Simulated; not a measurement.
Consider Be$_{2}$As$_{3}$P.

```
Be As P
1.0
     5.38665    0.00000    0.00000
    -2.69332    4.66497    0.00000
     0.00000    0.00000   12.72148
Be As P
6 9 3
Cartesian
  0.0000 3.1100 1.0265
  0.0000 0.0000 5.2669
  2.6934 1.5550 9.5074
  0.0000 3.1100 3.2141
  0.0000 0.0000 7.4545
  2.6934 1.5550 11.6950
  2.6933 3.1100 2.1203
  2.6933 0.0000 6.3607
  0.0000 1.5550 10.6012
  4.0400 0.7775 2.1203
  1.3467 2.3325 6.3607
  -1.3466 3.8875 10.6012
  1.3466 0.7775 2.1203
  -1.3467 2.3325 6.3607
  1.3467 3.8875 10.6012
  0.0000 0.0000 0.0000
  2.6934 1.5550 4.2405
  0.0000 3.1100 8.4810
```

Space group R-3m; a cell that goes back to a database of computed crystals (as listed there, or changed since), not necessarily the ambient phase; started from the Mg2Ni3P-166 prototype, which need not be the ambient phase.

Level of theory: DFT, r2SCAN+rVV10, plane waves, PAW.

Q: What will maps of the valence pseudo-density and electron localisation function show?

A: Be–Be (2.19 Å): ρ at the midpoint is about 0.3 e/Å³; the ELF peaks at about 0.90 between the atoms (localised, covalent bonding).

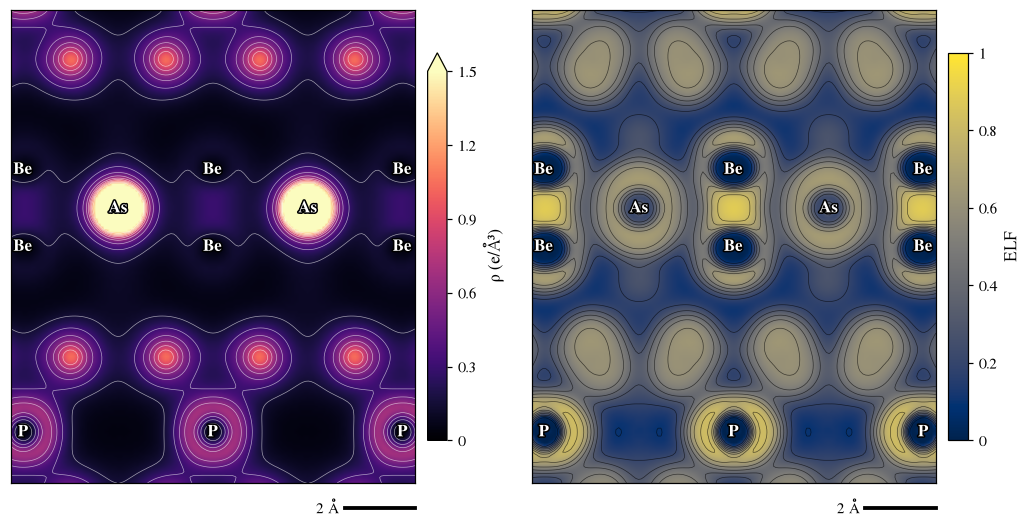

Computed valence pseudo-density and electron localisation function on the (100) plane of the conventional cell, in this order. Atoms just off the plane (As, 0.8 Å away) can leave unmarked features too.

Core electrons are frozen (PAW), and the valence fields are smoothed inside the atomic spheres.

A run of the r2SCAN+rVV10 single point behind this (6 atoms in its input) took 13 s (wall time) on 2 threads of Arm Neoverse V2, with a peak memory of 0.86 GiB. Launch command: `dft run input.yaml --threads 2 --pin off --max-ram 2211MiB --backend cpu --events-out ev --progress --plain --runs-dir out`. The host was shared, and the program was a development build.
